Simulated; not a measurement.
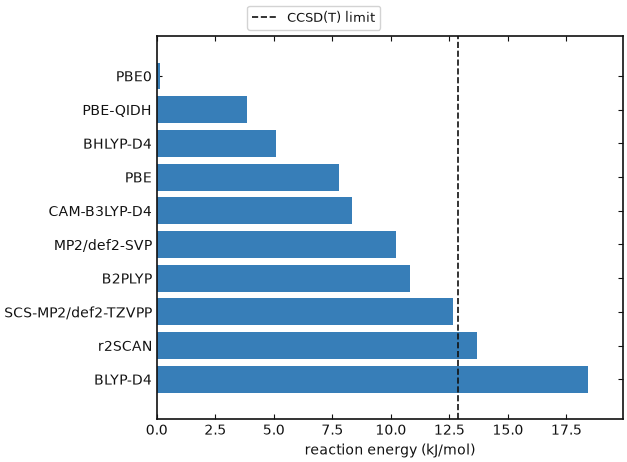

Electronic reaction energy of SnSiH₆O₂ ([OH][SnH2][O][SiH3]) + H₂ ([H][H]) → SnSiH₆O ([SiH3][O][SnH3]) + H₂O (O) (SMILES in brackets) at several levels (functionals in def2-TZVPP unless a basis is named), isolated molecules at PBE0-D4 triple-zeta geometries, minima by their frequencies, no zero-point or thermal terms. The line is frozen-core CCSD(T) at the basis limit (MP2 extrapolated from triple and quadruple zeta, plus CCSD(T) less MP2 in a smaller set). PBE-QIDH and B2PLYP hold a correlation term that converges slowly with the basis, so part of the distance to the limit is basis error. No dispersion term is added to PBE0, PBE-QIDH, PBE, B2PLYP and r2SCAN. The distance of MP2/def2-SVP and SCS-MP2/def2-TZVPP to the limit includes basis error. Core potentials past Kr. The limit lies 5.4 kJ/mol from CCSD(T)/def2-TZVPP, so the line itself is uncertain by a part of that.

Question: What do zero-point energy and temperature add?

Answer: Zero-point change 12.0 kJ/mol; at 298.15 K and 1 bar the CCSD(T) limit plus thermal terms gives an enthalpy of reaction of 22.8 and a free energy of 11.2 kJ/mol (harmonic PBE0-D4 modes, ideal gas).

Question: What range do the values span, the line included?

Answer: From 0.1 kJ/mol (PBE0) to 18.4 kJ/mol (BLYP-D4).

Note: outer-core shells are correlated without core-valence functions, which makes the correlated values less sure; spin-orbit coupling is left out, and with Sn it can shift these values; one conformer of each flexible molecule.
